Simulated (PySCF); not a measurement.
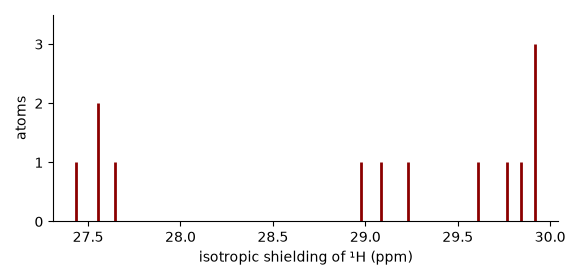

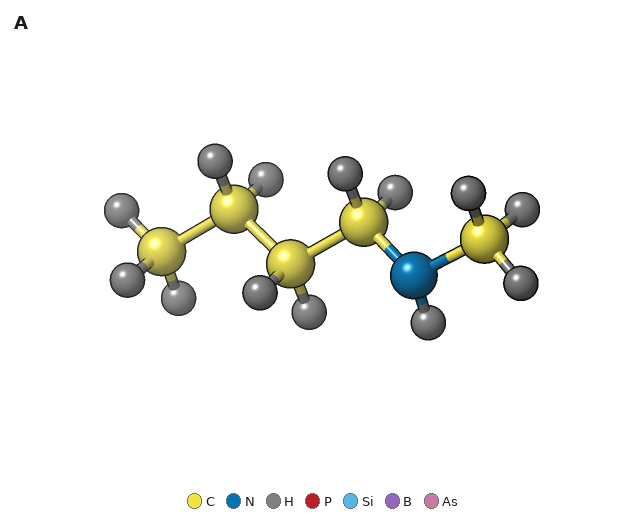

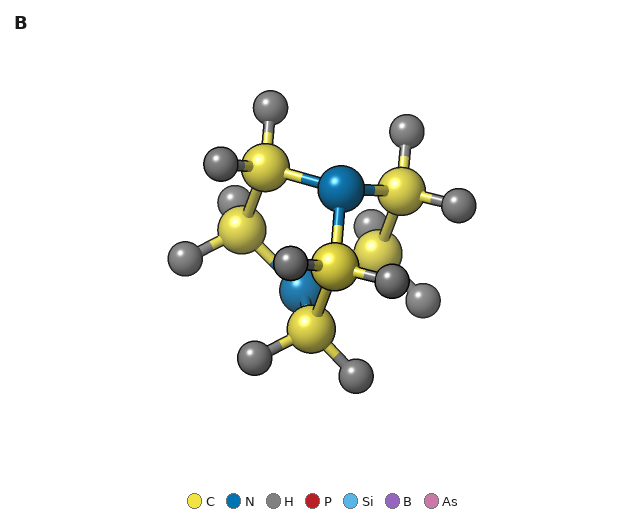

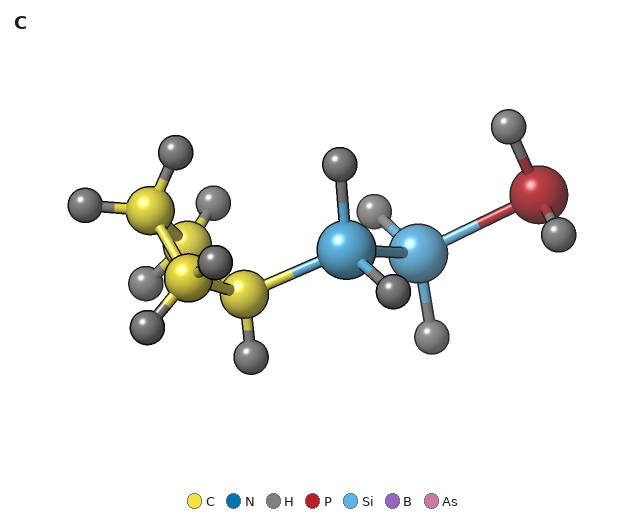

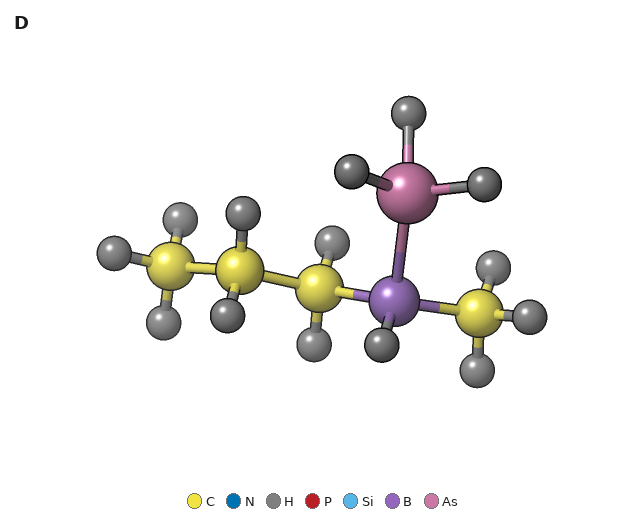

The sticks are computed shieldings of one of the molecules, for one fixed geometry (PBE0-D3(BJ)/def2-SVP) with near-equal lines merged to their mean. Low shielding means a high chemical shift. Method: GIAO ωB97X-D/pcSseg-1 NMR shielding, non-relativistic, gas phase (PySCF 2.14.0).

**Which molecule gives this pattern?**

C, `P[SiH2][SiH2]C1CCC1`. Its 13 H atoms give lines at 27.44, 27.56 (2 atoms), 27.65, 28.98, 29.08, 29.23, 29.61, 29.77, 29.84, 29.92 (3 atoms) ppm.

Timing: 4 timed runs behind this (wB97X-D/pcSseg-1 NMR shielding; inputs of 19 to 20 atoms) took 37 to 49 s of wall time each, on one thread (processor not recorded).
